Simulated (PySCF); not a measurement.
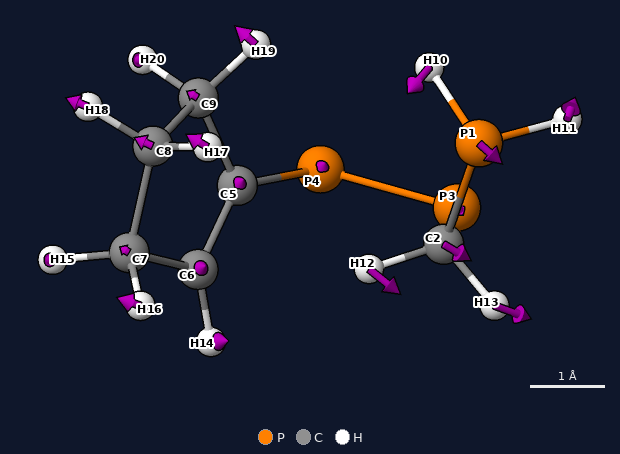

This is a relaxation of C$_{6}$H$_{11}$P$_{3}$. The starting structure is drawn; purple arrows show the displacements, 3 times their true length. The two geometries are superimposed by the best rigid fit.

Style: ball-and-stick. Shown at a tilt.

The start comes from GFN2-xTB.

The calculation used PySCF 2.14.0, density-fitted response routines, PBE0-D3(BJ)/def2-SVP geometry optimisation, gas phase. 

Q: Describe the change and its energy.

A: The largest moves after the best rigid fit, 0.21 Å, are those of H10 and H13. By element the largest moves are H 0.21 Å, C 0.16 Å, P 0.15 Å. Near-neighbour distances that change, for instance: P1–H10 1.397 → 1.429 Å, C2–P3 1.869 → 1.849 Å, C6–H14 1.078 → 1.094 Å, C5–C6 1.331 → 1.346 Å. Over 7 geometry steps the energy falls by 0.076 eV. Largest force component: 0.78 eV/Å at the start, 0.023 eV/Å at the end. The forces were under the threshold at step 4 (counted from 0), but the run went on from there. The run took about 5 core-minutes on a shared host.
